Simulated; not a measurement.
# Formation energy of Be_Al in AlP

Be on an Al site (Be_Al) in AlP (F4̄3m), in a supercell of 64 atoms. The total energies were computed with PBE. Formation energies are given with chemical potentials of the pure elements. For Al that is the Al-rich limit. Other conditions shift all charge states alike, by an amount that depends on the compounds of Be too. The solid line is the lowest formation energy, dotted lines continue each charge state, and the slope is the charge.

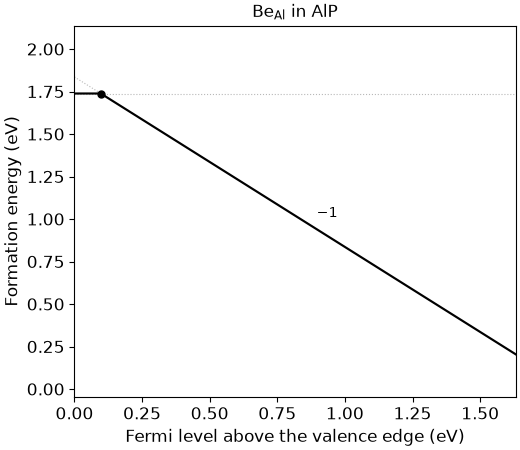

From the valence edge to the conduction edge the lowest charge state goes 0 → −1. The transition level is ε(0/−1) = 0.10 eV above the valence edge. ε(0/−1) lies so close to a band edge that a cell of 64 atoms can't tell it from a shallow level.

Charge states from 0 to −1 were run. The corrections for finite cell size reach 0.24 eV. The gap of 1.63 eV is that of PBE, which is as a rule too small; with a hybrid functional levels can move by several tenths of an eV too. Be is taken from the pure element. If one of its compounds is more stable under these conditions, the defect costs more, by the same amount in every charge state.

Wall times in the study that this comes from, which may hold more runs than are used here, all on 4 threads of Intel Xeon Platinum 8488C (Sapphire Rapids), shared host:

| run | level | formula | atoms | charge | k-mesh | cutoff | runs | wall time |
| --- | --- | --- | --- | --- | --- | --- | --- | --- |
| relaxation of atoms | PBE, spin-polarised | BeAl31P32 | 64 | 0 | 1×1×1 | 420 eV | 1 | 95 s |
| relaxation of atoms | PBE | BeAl31P32 | 64 | -1 | 1×1×1 | 420 eV | 1 | 15 s |
| SCF | PBE | AlP | 64 | 0 | 1×1×1 | 420 eV | 1 | 7 s |
| SCF and bands | PBE | AlP | 2 | 0 | 9×9×9 | 420 eV | 2 | 0.87 to 0.89 s each |
| SCF and fields at the nuclei, from a saved state | PBE, spin-polarised | BeAl31P32 | 64 | 0 | 2×2×2 | 420 eV | 1 | 75 s |
| SCF, from a saved state | PBE | BeAl31P32 | 64 | -1 | 2×2×2 | 420 eV | 1 | 40 s |
| SCF, from a saved state | PBE, spin-polarised | BeAl31P32 | 64 | 0 | 2×2×2 | 420 eV | 1 | 77 s |
| SCF | PBE | AlP | 64 | 0 | 2×2×2 | 420 eV | 1 | 10 s |
| place-levels (post-processing) | PBE | BeAl31P32 | 64 | 0 | – | – | 1 | 0.19 s |

Each time is that of one step. Some steps read the files of earlier runs, which need not all be listed here.
